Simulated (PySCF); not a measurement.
# Single-point calculation of NSF$_{3}$

The run: single-point calculation of NSF$_{3}$, SMILES N#S(F)(F)F. Method and program: CCSD/6-311G**, RHF (PySCF 2.14.0).

The geometry comes from this level: PBE0-D4/def2-TZVP.

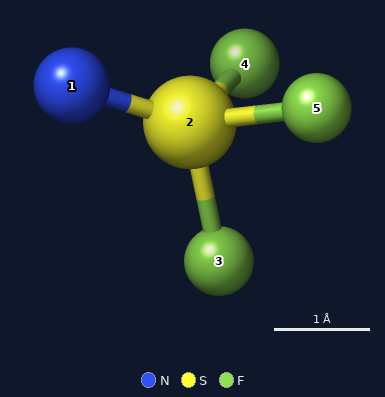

The structure as given in the input (ball-and-stick view, seen at a tilt; atoms are numbered from 1 in the order of the input). Bond lengths as drawn: F–S 1.55 Å and N–S 1.41 Å.

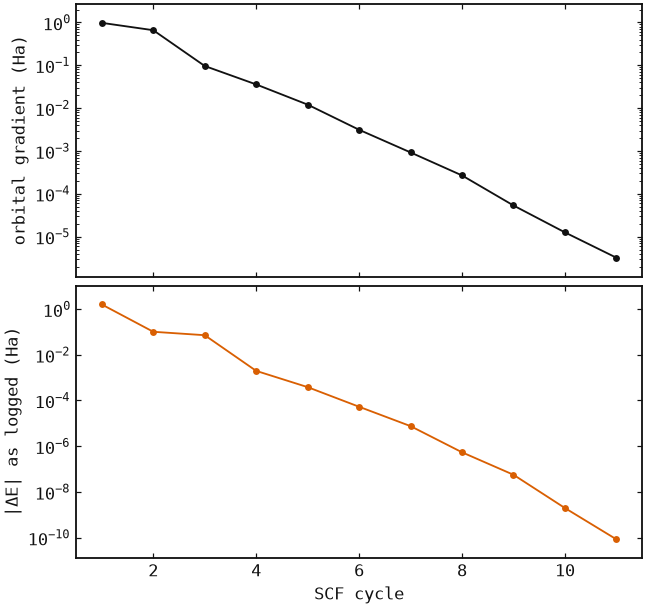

Convergence of the self-consistent field: orbital gradient and size of the energy change against the SCF cycle. The residual falls at every step.

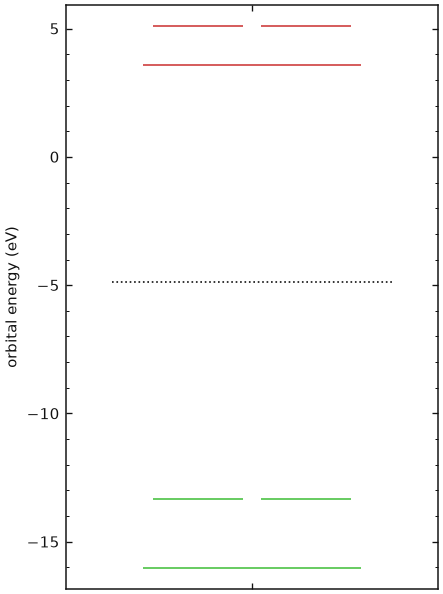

Orbital energies near the frontier (SCF reference); the dotted line parts filled from empty levels, and levels within 0.02 eV of each other stand side by side. Highest filled −13.32 eV, lowest empty 3.57 eV, 16.89 eV apart.

The input and output of the run follow.

## Input file (job.py)
```python
from pyscf import gto, cc

system = gto.M(
    atom='''
N       -0.349630      -0.004150       1.591380
S       -0.047340      -0.000560       0.215490
F        1.023370      -0.939300      -0.408980
F       -1.108620      -0.317610      -0.875740
F        0.482210       1.261610      -0.522150
''',
    basis='6-311g**',
    charge=0,
    max_memory=1860,
    spin=0,
    verbose=4,
)

mf = system.RHF()
mf.conv_tol = 1e-10
mf.kernel()
if not mf.converged:
    mf = mf.newton().run(mf.mo_coeff, mf.mo_occ)

mycc = cc.CCSD(mf, frozen=9)
mycc.kernel()
e_tot = mycc.e_tot
print(f'total energy: {e_tot:.8f} hartree')
mf.analyze()
```

Command:
```bash
OMP_NUM_THREADS=1 python job.py
```

## Log
```
PySCF version 2.14.0

[INPUT] num. atoms = 5
[INPUT] num. electrons = 50
[INPUT] charge = 0
[INPUT] spin (= nelec alpha-beta = 2S) = 0
[INPUT] symmetry False subgroup None
[INPUT] Mole.unit = angstrom
[INPUT] Symbol           X                Y                Z      unit          X                Y                Z       unit  Magmom
[INPUT]  1 N     -0.349630000000  -0.004150000000   1.591380000000 AA   -0.660704944932  -0.007842363417   3.007272360110 Bohr   0.0
[INPUT]  2 S     -0.047340000000  -0.000560000000   0.215490000000 AA   -0.089459634737  -0.001058246630   0.407217082583 Bohr   0.0
[INPUT]  3 F      1.023370000000  -0.939300000000  -0.408980000000 AA    1.933889024096  -1.775019748804  -0.772860190425 Bohr   0.0
[INPUT]  4 F     -1.108620000000  -0.317610000000  -0.875740000000 AA   -2.094988176215  -0.600195914423  -1.654908756327 Bohr   0.0
[INPUT]  5 F      0.482210000000   1.261610000000  -0.522150000000 AA    0.911244834527   2.384097376013  -0.986720495942 Bohr   0.0

nuclear repulsion = 284.226729033697
number of shells = 44
number of NR pGTOs = 169
number of NR cGTOs = 98
basis = 6-311g**
ecp = {}

******** <class 'pyscf.scf.hf.RHF'> ********
method = RHF
initial guess = minao
damping factor = 0
level_shift factor = 0
DIIS = <class 'pyscf.scf.diis.CDIIS'>
diis_start_cycle = 1
diis_space = 8
diis_damp = 0
SCF conv_tol = 1e-10
SCF conv_tol_grad = None
SCF max_cycles = 50
direct_scf = True
direct_scf_tol = 1e-13
Set gradient conv threshold to 1e-05
Initial guess from minao.
init E= -751.602087933656
  HOMO = -0.357558189329085  LUMO = 0.0501053835995622  gap/eV = 11.09309
cycle= 1 E= -750.004738281916  delta_E=  1.6  |g|= 0.98  |ddm|= 2.28
  HOMO = -0.527099619027214  LUMO = 0.0298842342668875  gap/eV = 15.15630
cycle= 2 E= -750.106639731364  delta_E= -0.102  |g|= 0.66  |ddm|=  1.1
  HOMO = -0.511318793866112  LUMO = 0.1136852077696  gap/eV = 17.00723
cycle= 3 E= -750.178847198067  delta_E= -0.0722  |g|= 0.0965  |ddm|= 0.496
  HOMO = -0.485375130731778  LUMO = 0.128743545933416  gap/eV = 16.71102
cycle= 4 E= -750.180822264279  delta_E= -0.00198  |g|= 0.0358  |ddm|= 0.0818
  HOMO = -0.490074987074863  LUMO = 0.132219343168287  gap/eV = 16.93349
cycle= 5 E= -750.181207258069  delta_E= -0.000385  |g|= 0.0121  |ddm|= 0.0437
  HOMO = -0.490151229634814  LUMO = 0.131062546316973  gap/eV = 16.90409
cycle= 6 E= -750.181260424162  delta_E= -5.32e-05  |g|= 0.00313  |ddm|= 0.0161
  HOMO = -0.489560652054107  LUMO = 0.13135356282045  gap/eV = 16.89594
cycle= 7 E= -750.181267977787  delta_E= -7.55e-06  |g|= 0.000926  |ddm|= 0.00881
  HOMO = -0.489572824803527  LUMO = 0.131320867326309  gap/eV = 16.89538
cycle= 8 E= -750.181268518126  delta_E= -5.4e-07  |g|= 0.000269  |ddm|= 0.00235
  HOMO = -0.489550313726508  LUMO = 0.131316995546691  gap/eV = 16.89466
cycle= 9 E= -750.181268574235  delta_E= -5.61e-08  |g|= 5.35e-05  |ddm|= 0.000858
  HOMO = -0.489549847755579  LUMO = 0.131311189412664  gap/eV = 16.89449
cycle= 10 E= -750.181268576198  delta_E= -1.96e-09  |g|= 1.26e-05  |ddm|= 0.000154
  HOMO = -0.489552036806254  LUMO = 0.131309175915256  gap/eV = 16.89449
cycle= 11 E= -750.181268576281  delta_E= -8.37e-11  |g|= 3.23e-06  |ddm|= 2.99e-05
  HOMO = -0.489551433126195  LUMO = 0.131309982396731  gap/eV = 16.89450
Extra cycle  E= -750.181268576284  delta_E= -2.27e-12  |g|= 2.06e-06  |ddm|= 4.29e-06
converged SCF energy = -750.181268576284

******** <class 'pyscf.cc.ccsd.CCSD'> ********
CC2 = 0
CCSD nocc = 16, nmo = 89
frozen orbitals 9
max_cycle = 50
direct = 0
conv_tol = 1e-07
conv_tol_normt = 1e-05
diis_space = 6
diis_start_cycle = 0
diis_start_energy_diff = 1e+09
Init t2, MP2 energy = -751.136668916746  E_corr(MP2) -0.955400340462
Init E_corr(CCSD) = -0.955400340462936
cycle = 1  E_corr(CCSD) = -0.915962040826688  dE = 0.0394382996  norm(t1,t2) = 0.0824573
cycle = 2  E_corr(CCSD) = -0.947486118927967  dE = -0.0315240781  norm(t1,t2) = 0.0291889
cycle = 3  E_corr(CCSD) = -0.94469319214292  dE = 0.00279292679  norm(t1,t2) = 0.0153778
cycle = 4  E_corr(CCSD) = -0.947250237774986  dE = -0.00255704563  norm(t1,t2) = 0.00500024
cycle = 5  E_corr(CCSD) = -0.94763956631075  dE = -0.000389328536  norm(t1,t2) = 0.00145341
cycle = 6  E_corr(CCSD) = -0.947539516021028  dE = 0.00010005029  norm(t1,t2) = 0.000490125
cycle = 7  E_corr(CCSD) = -0.947491705773568  dE = 4.78102475e-05  norm(t1,t2) = 0.000182177
cycle = 8  E_corr(CCSD) = -0.947503891928003  dE = -1.21861544e-05  norm(t1,t2) = 7.70667e-05
cycle = 9  E_corr(CCSD) = -0.947505945095749  dE = -2.05316775e-06  norm(t1,t2) = 3.92265e-05
cycle = 10  E_corr(CCSD) = -0.947504594374254  dE = 1.35072149e-06  norm(t1,t2) = 1.02204e-05
cycle = 11  E_corr(CCSD) = -0.947504222994312  dE = 3.71379943e-07  norm(t1,t2) = 3.61829e-06
cycle = 12  E_corr(CCSD) = -0.947504204640703  dE = 1.8353609e-08  norm(t1,t2) = 1.38146e-06
CCSD converged
E(CCSD) = -751.1287727809244  E_corr = -0.9475042046407027
total energy: -751.12877278 hartree
**** SCF Summaries ****
Total Energy =                        -750.181268576283628
Nuclear Repulsion Energy =             284.226729033697495
One-electron Energy =                -1603.014114732104190
Two-electron Energy =                  568.606117122123123
Two-electron Coulomb Energy =          630.538871829094546
DFT Exchange-Correlation Energy =      -61.932754706971423
HOMO-LUMO gap [eV] =                    16.894499642717932
**** MO energy ****
MO #1   energy= -92.3217408549503  occ= 2
MO #2   energy= -26.4142744636449  occ= 2
MO #3   energy= -26.4142732120402  occ= 2
MO #4   energy= -26.4142400478659  occ= 2
MO #5   energy= -15.6118792088998  occ= 2
MO #6   energy= -9.29307987708358  occ= 2
MO #7   energy= -6.9775882023128   occ= 2
MO #8   energy= -6.97758818145671  occ= 2
MO #9   energy= -6.97668604618832  occ= 2
MO #10  energy= -1.80412024061533  occ= 2
MO #11  energy= -1.71234420362395  occ= 2
MO #12  energy= -1.71234337911601  occ= 2
MO #13  energy= -1.30478141324403  occ= 2
MO #14  energy= -1.01240983834622  occ= 2
MO #15  energy= -0.887977481625451 occ= 2
MO #16  energy= -0.887977018687258 occ= 2
MO #17  energy= -0.819563253779207 occ= 2
MO #18  energy= -0.79423176855788  occ= 2
MO #19  energy= -0.794230587984542 occ= 2
MO #20  energy= -0.735433032868805 occ= 2
MO #21  energy= -0.735432838862565 occ= 2
MO #22  energy= -0.730051696009767 occ= 2
MO #23  energy= -0.589582053529739 occ= 2
MO #24  energy= -0.489552303791712 occ= 2
MO #25  energy= -0.489551433126195 occ= 2
MO #26  energy= 0.131309982396731  occ= 0
MO #27  energy= 0.188159258600408  occ= 0
MO #28  energy= 0.188159919962983  occ= 0
MO #29  energy= 0.246170313245179  occ= 0
MO #30  energy= 0.271970798400922  occ= 0
MO #31  energy= 0.271971521236294  occ= 0
MO #32  energy= 0.385744013859821  occ= 0
MO #33  energy= 0.530475742623565  occ= 0
MO #34  energy= 0.717833653817548  occ= 0
MO #35  energy= 0.808761705489036  occ= 0
MO #36  energy= 0.808763986254921  occ= 0
MO #37  energy= 0.871048537350463  occ= 0
MO #38  energy= 0.871049175172902  occ= 0
MO #39  energy= 1.05227296779198   occ= 0
MO #40  energy= 1.05227458313853   occ= 0
MO #41  energy= 1.09023379996634   occ= 0
MO #42  energy= 1.15844544513043   occ= 0
MO #43  energy= 1.16260906271459   occ= 0
MO #44  energy= 1.16261086921048   occ= 0
MO #45  energy= 1.25363760712232   occ= 0
MO #46  energy= 1.25363805800854   occ= 0
MO #47  energy= 1.31740882305349   occ= 0
MO #48  energy= 1.39117335349088   occ= 0
MO #49  energy= 1.43625956019315   occ= 0
MO #50  energy= 1.43625995941325   occ= 0
MO #51  energy= 1.51640157874146   occ= 0
MO #52  energy= 1.78944062139335   occ= 0
MO #53  energy= 1.78944179489712   occ= 0
MO #54  energy= 1.85085882138077   occ= 0
MO #55  energy= 1.8508609064874    occ= 0
MO #56  energy= 1.96312954592274   occ= 0
MO #57  energy= 2.2104544472651    occ= 0
MO #58  energy= 2.27863341887485   occ= 0
MO #59  energy= 2.27863356332165   occ= 0
MO #60  energy= 2.55522674218367   occ= 0
MO #61  energy= 2.55522751243497   occ= 0
MO #62  energy= 3.03915546032383   occ= 0
MO #63  energy= 4.05669696764339   occ= 0
MO #64  energy= 4.09520940020381   occ= 0
MO #65  energy= 4.0952101864642    occ= 0
MO #66  energy= 4.09844161336801   occ= 0
MO #67  energy= 4.09844312029828   occ= 0
MO #68  energy= 4.10051764758364   occ= 0
MO #69  energy= 4.10275652320792   occ= 0
MO #70  energy= 4.10638534895636   occ= 0
MO #71  energy= 4.10638704432935   occ= 0
MO #72  energy= 4.1773168705776    occ= 0
MO #73  energy= 4.1773190741847    occ= 0
MO #74  energy= 4.22974774192707   occ= 0
MO #75  energy= 4.23295264987867   occ= 0
MO #76  energy= 4.23295737821342   occ= 0
MO #77  energy= 4.41632127538908   occ= 0
MO #78  energy= 4.59595123769338   occ= 0
MO #79  energy= 4.59595150985026   occ= 0
MO #80  energy= 4.69454381213856   occ= 0
MO #81  energy= 6.53602790835584   occ= 0
MO #82  energy= 6.53970460723276   occ= 0
MO #83  energy= 6.53970632742329   occ= 0
MO #84  energy= 6.64257112038324   occ= 0
MO #85  energy= 6.64257189903735   occ= 0
MO #86  energy= 6.65298337785918   occ= 0
MO #87  energy= 6.7087005130844    occ= 0
MO #88  energy= 6.77326067502271   occ= 0
MO #89  energy= 6.7732638546409    occ= 0
MO #90  energy= 8.31124278208539   occ= 0
MO #91  energy= 18.0814587926927   occ= 0
MO #92  energy= 18.081459913699    occ= 0
MO #93  energy= 18.4826118739434   occ= 0
MO #94  energy= 36.721377875246    occ= 0
MO #95  energy= 68.5453552404659   occ= 0
MO #96  energy= 68.5453559660323   occ= 0
MO #97  energy= 68.6417945522334   occ= 0
MO #98  energy= 192.001385604579   occ= 0
 ** Mulliken pop on meta-lowdin orthogonal AOs  **
 ** Mulliken pop  **
pop of  0 N 1s            1.99998
pop of  0 N 2s            1.69960
pop of  0 N 3s            0.01331
pop of  0 N 4s            0.00058
pop of  0 N 2px           1.35395
pop of  0 N 2py           1.35853
pop of  0 N 2pz           1.26354
pop of  0 N 3px           0.00670
pop of  0 N 3py           0.00696
pop of  0 N 3pz           0.00143
pop of  0 N 4px           0.00037
pop of  0 N 4py           0.00035
pop of  0 N 4pz           0.00092
pop of  0 N 3dxy          0.00037
pop of  0 N 3dyz          0.00930
pop of  0 N 3dz^2         0.01108
pop of  0 N 3dxz          0.00931
pop of  0 N 3dx2-y2       0.00061
pop of  1 S 1s            1.99994
pop of  1 S 2s            1.99990
pop of  1 S 3s            1.03092
pop of  1 S 4s            0.02106
pop of  1 S 5s            0.00055
pop of  1 S 6s            0.00120
pop of  1 S 2px           1.99998
pop of  1 S 2py           1.99998
pop of  1 S 2pz           1.99998
pop of  1 S 3px           0.89797
pop of  1 S 3py           0.90292
pop of  1 S 3pz           0.80043
pop of  1 S 4px           0.02506
pop of  1 S 4py           0.02427
pop of  1 S 4pz           0.04051
pop of  1 S 5px           0.00194
pop of  1 S 5py           0.00190
pop of  1 S 5pz           0.00263
pop of  1 S 6px           0.00027
pop of  1 S 6py           0.00027
pop of  1 S 6pz           0.00034
pop of  1 S 3dxy          0.02772
pop of  1 S 3dyz          0.06112
pop of  1 S 3dz^2         0.02531
pop of  1 S 3dxz          0.06405
pop of  1 S 3dx2-y2       0.01809
pop of  2 F 1s            1.99999
pop of  2 F 2s            1.89422
pop of  2 F 3s            0.00761
pop of  2 F 4s            0.00004
pop of  2 F 2px           1.78835
pop of  2 F 2py           1.82612
pop of  2 F 2pz           1.90747
pop of  2 F 3px           0.00193
pop of  2 F 3py           0.00196
pop of  2 F 3pz           0.00175
pop of  2 F 4px           0.00123
pop of  2 F 4py           0.00106
pop of  2 F 4pz           0.00077
pop of  2 F 3dxy          0.00222
pop of  2 F 3dyz          0.00093
pop of  2 F 3dz^2         0.00066
pop of  2 F 3dxz          0.00113
pop of  2 F 3dx2-y2       0.00082
pop of  3 F 1s            1.99999
pop of  3 F 2s            1.89422
pop of  3 F 3s            0.00761
pop of  3 F 4s            0.00004
pop of  3 F 2px           1.78960
pop of  3 F 2py           1.94083
pop of  3 F 2pz           1.79151
pop of  3 F 3px           0.00176
pop of  3 F 3py           0.00223
pop of  3 F 3pz           0.00164
pop of  3 F 4px           0.00114
pop of  3 F 4py           0.00067
pop of  3 F 4pz           0.00126
pop of  3 F 3dxy          0.00067
pop of  3 F 3dyz          0.00063
pop of  3 F 3dz^2         0.00083
pop of  3 F 3dxz          0.00274
pop of  3 F 3dx2-y2       0.00089
pop of  4 F 1s            1.99999
pop of  4 F 2s            1.89422
pop of  4 F 3s            0.00761
pop of  4 F 4s            0.00004
pop of  4 F 2px           1.91516
pop of  4 F 2py           1.72155
pop of  4 F 2pz           1.88523
pop of  4 F 3px           0.00218
pop of  4 F 3py           0.00171
pop of  4 F 3pz           0.00174
pop of  4 F 4px           0.00078
pop of  4 F 4py           0.00142
pop of  4 F 4pz           0.00086
pop of  4 F 3dxy          0.00136
pop of  4 F 3dyz          0.00196
pop of  4 F 3dz^2         0.00059
pop of  4 F 3dxz          0.00049
pop of  4 F 3dx2-y2       0.00136
 ** Mulliken atomic charges  **
charge of    0N =     -0.73690
charge of    1S =      2.05166
charge of    2F =     -0.43825
charge of    3F =     -0.43826
charge of    4F =     -0.43825
Dipole moment(X, Y, Z, Debye):  0.40142,  0.00479, -1.82695
```

## Summary

```json
{"quantity": "outcome", "value": "converged"}
{"quantity": "total energy", "value": "−751.128773 hartree"}
{"quantity": "SCF energy", "value": "−750.181269 hartree"}
{"quantity": "correlation energy", "value": "−0.947504 hartree"}
{"quantity": "basis functions", "value": "98"}
{"quantity": "T1 diagnostic", "value": "0.014"}
{"quantity": "HOMO of the SCF reference", "value": "−13.32 eV"}
{"quantity": "LUMO of the SCF reference", "value": "3.57 eV"}
{"quantity": "hardware", "value": "1 thread of Arm Neoverse V2, 24 GiB of memory available, shared host"}
{"quantity": "wall time", "value": "40 s"}
{"quantity": "peak memory", "value": "0.67 GiB"}
```
